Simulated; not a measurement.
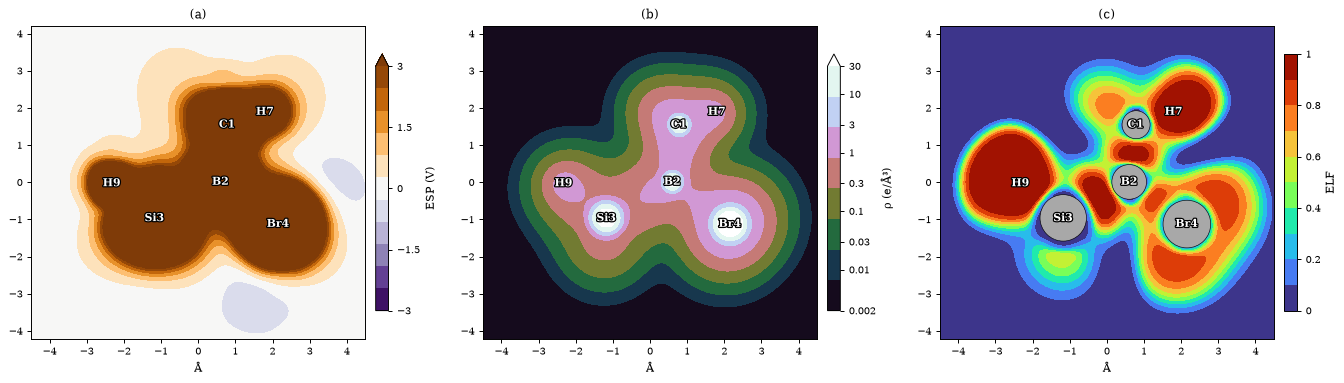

Figure. CH₆BBrSi (SMILES CB([SiH3])Br). (a) electrostatic potential; (b) electron density; (c) electron localisation function on the plane of atoms C1, B2 and Si3. Grey discs cover the atomic cores in the ELF map.

Geometry: PBE0-D4/def2-TZVP.

Theory: RKS PBE0-D4/def2-TZVPP.

```xyz
10

C    -0.5641    1.3916   -0.5247
B    -0.3911   -0.1482   -0.4684
Si    0.8314   -1.1460    0.7954
Br   -1.4170   -1.2540   -1.6607
H     0.3937    1.9099   -0.4140
H    -1.1461    1.6784    0.3640
H    -1.0901    1.7656   -1.4038
H     0.0897   -2.2255    1.5014
H     1.4511   -0.2493    1.8113
H     1.9258   -1.7738    0.0024
```

### What does the map show?

Atoms in the plane: C, B, Si, Br and H.
C–B (1.55 Å): ρ is about 1.5 e/Å³ halfway; the ELF peaks at about 1 between the atoms (a shared electron pair).
B–Br (1.92 Å): ρ is about 1.1 e/Å³ halfway, with its minimum of 0.86 e/Å³ about 0.6 Å from B; the ELF peaks at about 0.90 between the atoms: a shared but strongly polarised pair.
Si–B (2.02 Å): the density is about 0.8 e/Å³ at the midpoint; the ELF peaks at about 1 between the atoms, as expected for a shared electron pair.
C–H (1.09 Å): ρ is about 2 e/Å³ halfway; the ELF climbs to about 1 towards the hydrogen, as it does in any bond to H; a covalent bond by its length.
Si–H (1.49 Å): ρ at the midpoint is about 0.79 e/Å³; the ELF climbs to about 1 towards the hydrogen.
The ELF also peaks beside Br4, away from the bonds: lone-pair regions.
Outside the dense part of the molecule the potential is most negative (−0.4 V) near Br4.

Timing: the PBE0-D4/def2-TZVPP single point behind this (10 atoms in its input) needed 1.1 s on 4 threads of AMD EPYC 9R45. Launch command: `dft run in.yaml --threads 4 --pin off --events-out ev --progress --plain --max-ram 10444MiB`. The host was shared, so the time is rough. The program was a development build.
